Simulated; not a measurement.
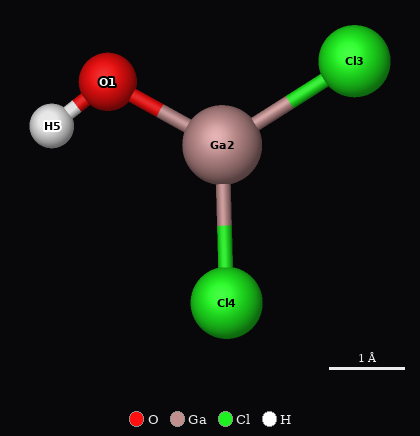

The input geometry (ball-and-stick view, seen on its broad side; atoms are numbered from 1 in the order of the input). Sticks mark near contacts. Bond lengths as drawn: Cl–Ga 2.11 to 2.12 Å, Ga–O 1.76 Å and H–O 0.96 Å.

## GaHCl2O: geometry relaxation

GaHCl2O, computed with PBE0/def2-SVP, RKS.

The geometry comes from this level: PBE0-D4/def2-TZVP. Figures and captions count atoms from 1; the log counts them from 0 in places.

### Log
```
The last accepted step is kept in runs//last_step.txt (removed where the run ends without a failure and the disk answers)
Functional definition: PBE0
  name "PBE0"
  parameter a = 0.25
  parameter kappa = 0.804
  parameter beta = 0.06672455060314922
  exchange = (1 - a)*pbe_x(kappa = kappa, mu = beta*pi^2/3) + a*exact_x
  correlation = pbe_c(beta = beta)
863 factors; integrals over basis functions are off by at most 2.7e-4 eV
mean field evaluation 1: about -79451.8473 eV, gradient 5.4e1 eV
mean field evaluation 2: about -79428.9520 eV, gradient 1.2e2 eV
mean field evaluation 4: about -79456.9642 eV, gradient 6.9e0 eV
mean field evaluation 8: about -79457.0509 eV, gradient 7.3e-2 eV
mean field -79457.05088571 eV, -2919.9927621265 hartree, gradient 2.7e-5 eV, S^2 0.000000; 0 other end points of the search recorded, 0 dependent functions left out
the calculation of the forces begins
reference -79457.05091127 eV, -2919.9927630657 hartree; 37, 37 occupied and 50, 50 virtual orbitals, 863 factors
relax step   1: F+E_penalty+E_count = -79457.05088571 eV  Δ(F+E_penalty+E_count) = +0.000e0 eV  max|allowed force component| = 1.395e-1 eV/Å  Δτ_max = 0.0000 Å  (24 SCF iters, accepted)
these checks for a lower state are left out or cut short: starts, cluster_reference, orbital_swaps, neighbouring_geometries, increment
863 factors; integrals over basis functions are off by at most 2.7e-4 eV
mean field evaluation 16: about -79457.0494 eV, gradient 7.3e-1 eV
mean field -79457.05294386 eV, -2919.9928377620 hartree, gradient 1.2e-5 eV, S^2 0.000000; 0 other end points of the search recorded, 0 dependent functions left out
the calculation of the forces begins
reference -79457.05296943 eV, -2919.9928387018 hartree; 37, 37 occupied and 50, 50 virtual orbitals, 863 factors
relax step   2: F+E_penalty+E_count = -79457.05294386 eV  Δ(F+E_penalty+E_count) = -2.058e-3 eV  max|allowed force component| = 3.251e-2 eV/Å  Δτ_max = 0.0088 Å  (27 SCF iters, accepted)
these checks for a lower state are left out or cut short: starts, cluster_reference, orbital_swaps, neighbouring_geometries, increment
863 factors; integrals over basis functions are off by at most 2.7e-4 eV
mean field -79457.05300804 eV, -2919.9928401205 hartree, gradient 7.3e-5 eV, S^2 0.000000; 0 other end points of the search recorded, 0 dependent functions left out
the calculation of the forces begins
reference -79457.05303362 eV, -2919.9928410604 hartree; 37, 37 occupied and 50, 50 virtual orbitals, 863 factors
relax step   3: F+E_penalty+E_count = -79457.05300804 eV  Δ(F+E_penalty+E_count) = -6.418e-5 eV  max|allowed force component| = 1.245e-2 eV/Å  Δτ_max = 0.0032 Å  (19 SCF iters, accepted)
these checks for a lower state are left out or cut short: starts, cluster_reference, orbital_swaps, neighbouring_geometries, increment
863 factors; integrals over basis functions are off by at most 2.7e-4 eV
mean field evaluation 32: about -79457.0530 eV, gradient 1.2e-5 eV
mean field -79457.05295673 eV, -2919.9928382350 hartree, gradient 1.2e-5 eV, S^2 0.000000; 0 other end points of the search recorded, 0 dependent functions left out
the calculation of the forces begins
reference -79457.05298232 eV, -2919.9928391753 hartree; 37, 37 occupied and 50, 50 virtual orbitals, 863 factors
relax step   4: F+E_penalty+E_count = -79457.05295673 eV  Δ(F+E_penalty+E_count) = +5.131e-5 eV  max|allowed force component| = 4.852e-2 eV/Å  Δτ_max = 0.0069 Å  (27 SCF iters, rejected (line search))
these checks for a lower state are left out or cut short: starts, cluster_reference, orbital_swaps, neighbouring_geometries, increment
863 factors; integrals over basis functions are off by at most 2.7e-4 eV
mean field -79457.05304204 eV, -2919.9928413701 hartree, gradient 1.4e-5 eV, S^2 0.000000; 0 other end points of the search recorded, 0 dependent functions left out
the calculation of the forces begins
reference -79457.05306763 eV, -2919.9928423103 hartree; 37, 37 occupied and 50, 50 virtual orbitals, 863 factors
relax step   5: F+E_penalty+E_count = -79457.05304204 eV  Δ(F+E_penalty+E_count) = -3.400e-5 eV  max|allowed force component| = 2.916e-3 eV/Å  Δτ_max = 0.0034 Å  (22 SCF iters, accepted)
```

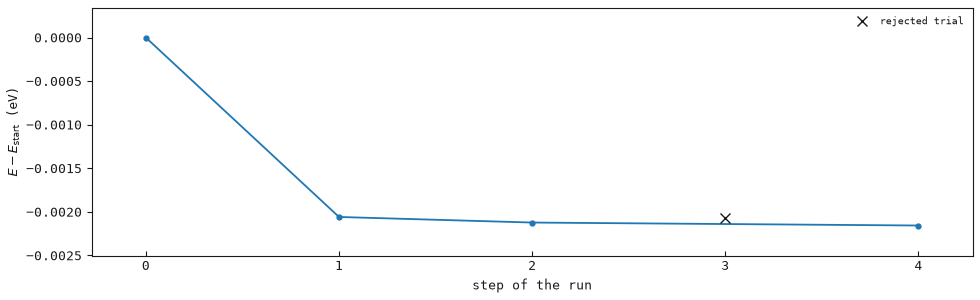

Progress of the relaxation, step by step (the first geometry is step 0 here and step 1 in the log). After 4 geometry steps the energy has fallen by 0.002 eV. Largest force component: 0.14 eV/Å at the start, 0.0029 eV/Å at the end. The line search rejected the trial step at point 3 (counted from 0) and went back. The largest moves after the best rigid fit, 0.012 Å, are those of Cl4 and H5. By element the largest moves are H 0.012 Å, Cl 0.012 Å, Ga 0.002 Å, O 0.001 Å. Among the contacts that change: Ga2–Cl3 2.109 → 2.120 Å, Ga2–Cl4 2.123 → 2.133 Å. (Atoms are counted from 1 in the order of the input.)

```
863 factors; integrals over basis functions are off by at most 2.7e-4 eV
mean field -79457.05304204 eV, -2919.9928413701 hartree, gradient 1.4e-5 eV, S^2 0.000000; 1 other end points of the search recorded, 0 dependent functions left out
the calculation of the forces begins
reference -79457.05306763 eV, -2919.9928423103 hartree; 37, 37 occupied and 50, 50 virtual orbitals, 863 factors
Total energy: -79457.05306763 eV, -2919.9928423103 hartree
Atom 0 at     0.254248     1.354950     0.245656 Å, force    -0.000306     0.002054    -0.001112 eV/Å
Atom 1 at     0.117054    -0.394011     0.055363 Å, force    -0.002054    -0.002916    -0.000013 eV/Å
Atom 2 at     1.505964    -1.638942     1.062251 Å, force     0.000067     0.000647    -0.000355 eV/Å
Atom 3 at    -1.414054    -1.244922    -1.160867 Å, force     0.000825    -0.000905     0.000003 eV/Å
Atom 4 at    -0.413311     1.849226    -0.243803 Å, force     0.001468     0.001120     0.001477 eV/Å
Dipole moment:    -0.202119     0.230605    -0.144733 e Å
```

### Trajectory as extended XYZ (Å, eV, eV/Å), 5 frames, from step=1 to step=5
```
5
Properties=species:S:1:pos:R:3:forces:R:3 step=1 energy=-79457.05089
O     0.2545    1.3546    0.2459    0.1020  -0.0753   0.0742
Ga    0.1185   -0.3945    0.0568   -0.0018   0.1395   0.0057
Cl    1.5000   -1.6349    1.0577    0.1251  -0.1105   0.0908
Cl   -1.4079   -1.2363   -1.1558   -0.1164  -0.0661  -0.0927
H    -0.4152    1.8374   -0.2460   -0.1090   0.1124  -0.0780
5
Properties=species:S:1:pos:R:3:forces:R:3 step=2 energy=-79457.05294
O     0.2552    1.3558    0.2456    0.0128  -0.0305   0.0091
Ga    0.1179   -0.3939    0.0565    0.0072   0.0153   0.0052
Cl    1.5063   -1.6388    1.0625    0.0070  -0.0080   0.0052
Cl   -1.4138   -1.2402   -1.1607   -0.0092  -0.0093  -0.0071
H    -0.4156    1.8434   -0.2452   -0.0178   0.0325  -0.0125
5
Properties=species:S:1:pos:R:3:forces:R:3 step=3 energy=-79457.05301
O     0.2547    1.3559    0.2464   -0.0099  -0.0124  -0.0095
Ga    0.1175   -0.3936    0.0559    0.0024   0.0042   0.0036
Cl    1.5062   -1.6393    1.0623   -0.0008   0.0007  -0.0009
Cl   -1.4142   -1.2430   -1.1608    0.0021  -0.0005   0.0011
H    -0.4144    1.8463   -0.2451    0.0062   0.0080   0.0057
5
Properties=species:S:1:pos:R:3:forces:R:3 step=4 energy=-79457.05296 accepted=F
O     0.2563    1.3535    0.2407    0.0102   0.0485   0.0186
Ga    0.1169   -0.3940    0.0557   -0.0053  -0.0446  -0.0131
Cl    1.5054   -1.6389    1.0634   -0.0015   0.0025  -0.0004
Cl   -1.4134   -1.2450   -1.1614   -0.0016  -0.0034   0.0017
H    -0.4153    1.8507   -0.2398   -0.0018  -0.0031  -0.0067
5
Properties=species:S:1:pos:R:3:forces:R:3 step=5 energy=-79457.05304
O     0.2542    1.3550    0.2457   -0.0003   0.0021  -0.0011
Ga    0.1171   -0.3940    0.0554   -0.0021  -0.0029   0.0000
Cl    1.5060   -1.6389    1.0623    0.0001   0.0006  -0.0004
Cl   -1.4141   -1.2449   -1.1609    0.0008  -0.0009   0.0000
H    -0.4133    1.8492   -0.2438    0.0015   0.0011   0.0015
```

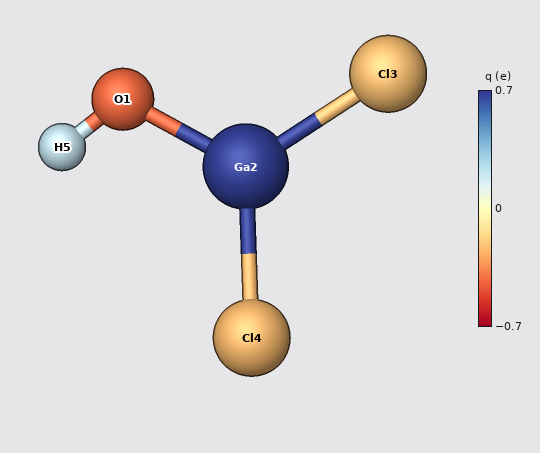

Mulliken charges, as the colour of each atom (ball-and-stick view, seen at an oblique angle; atoms are numbered from 1 in the order of the input). By element: O −0.43, Ga +0.67, Cl −0.23 to −0.22 and H +0.20 e.

This output came from the following input.

### Input
```yaml
basis:
  gaussian: {orbitals: def2-SVP}
crystal:
  periodic: [false, false, false]
  atoms:
    - symbol: O
      position_ang: [0.254500, 1.354600, 0.245900]
    - symbol: Ga
      position_ang: [0.118500, -0.394500, 0.056800]
    - symbol: Cl
      position_ang: [1.500000, -1.634900, 1.057700]
    - symbol: Cl
      position_ang: [-1.407900, -1.236300, -1.155800]
    - symbol: H
      position_ang: [-0.415200, 1.837400, -0.246000]
hamiltonian: {xc: pbe0}
relax: {}
```

Run as:
```bash
dft run input.yaml --threads 1 --pin off --max-ram 3480MiB --events-out events.jsonl --progress --plain --runs-dir runs
```

### Summary

| quantity | value |
| --- | --- |
| outcome | converged |
| total energy | −2919.992842 hartree |
| basis functions | 87 |
| largest force | 0.004 eV/Å |
| SCF solution under orbital rotations | stable |
| dipole moment | 1.63 D |
| hardware | 1 thread of Arm Neoverse N1, 24 GiB of memory available, shared host |
| wall time | 35 s |
| peak memory | 0.19 GiB |
